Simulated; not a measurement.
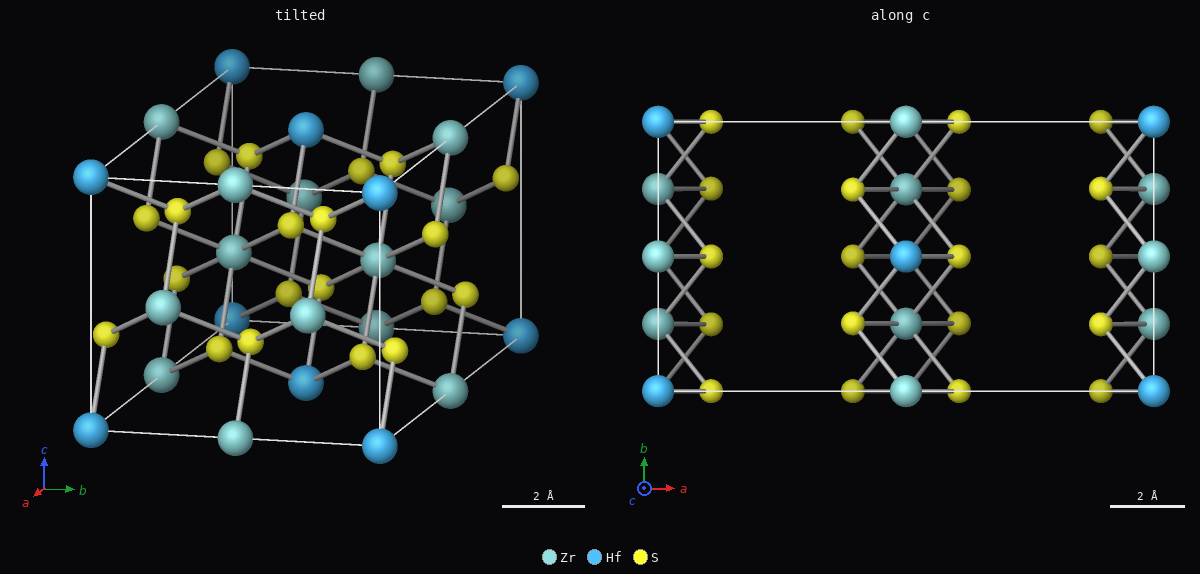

Crystal structure, ball-and-stick style, seen slightly off an axis and along the c axis. The conventional unit cell is outlined; an atom on or near a face, edge or corner is repeated at each equivalent position.

HfZr$_{3}$S$_{8}$, space group C2/m (No. 12), a = 13.539 Å, b = 7.355 Å, c = 6.367 Å, α = 90.00°, β = 90.01°, γ = 90.00°. It goes back to a structure type filled with these elements by a generator (whether the compound takes this form wasn't checked). Earlier steps of the study, as a rule a relaxation of our own, may have changed the cell and positions, so they can lie some per cent off the listed ones. It went into a calculation with the program.

This one geometry was computed with an electronic-structure code (DFT, plane waves, PAW) at three levels of theory: r2SCAN, PBE and LDA.

Q: Which level gives the highest pressure at this volume, and what does that say about its equilibrium volume?

A: Highest: PBE (0.0 GPa), which points to the largest equilibrium volume. Lowest, with the smallest volume: LDA (-4.4 GPa). Levels within 0.5 GPa of each other can't be told apart.

Q: How does the band gap change with the level of theory?

A: LDA: a gap of 1.00 eV, indirect; PBE: a gap of 1.13 eV, indirect; r2SCAN: a gap of 1.46 eV, indirect.

Q: Collect the results in a table.

A:
| level | cutoff (eV) | k-mesh of the run's cell | gap (eV) | pressure (GPa) |
| --- | --- | --- | --- | --- |
| r2SCAN | 500 | 4×4×4 | 1.46 | -0.6 |
| PBE | 420 | 4×4×4 | 1.13 | 0.0 |
| LDA | 420 | 4×4×4 | 1.00 | -4.4 |

Gaps are taken on the k-mesh, the band path or extra points of each run.

Wall times with 12 atoms in the input: LDA single point, 59 s; PBE single point, 61 s; r2SCAN single point, 97 s. They ran on 4 threads of Arm Neoverse V2. Launch command: `dft run input.yaml --threads 4 --pin off --max-ram 8192MiB --backend cpu --events-out ev --progress --plain --runs-dir out`. The times give a sense of scale, and aren't a controlled comparison. The hosts were shared with other jobs. The program was a development build.
